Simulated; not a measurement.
# The band structure of TaSi₂N₄ bilayer by spin

TaSi₂N₄ bilayer, with a = 2.951 Å in the plane. Calculated with the PBE functional (a plane-wave cutoff of 420 eV and 18 × 18 × 1 k-points). The cell of 14 atoms carries a moment of 1.44 μB. Zero is the Fermi level, the same for both spins.

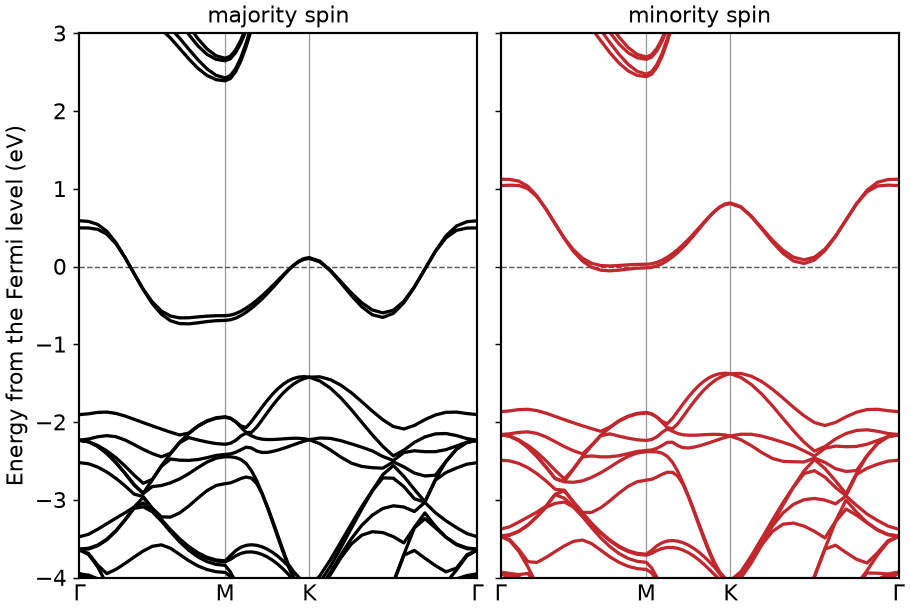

Two majority bands cross the Fermi level. One minority band crosses the Fermi level. The bands are those of this one magnetic state; whether another order of the moments lies lower isn't tested here. Spin–orbit coupling is left out.

Measured cost: 62 s on 4 threads of AMD EPYC 9R45 (Zen 5), shared host (SCF, bands and DOS, PBE-D3(BJ), spin-polarised, TaSi2N4, 14 atoms, k-mesh 18×18×1, cutoff 420 eV).
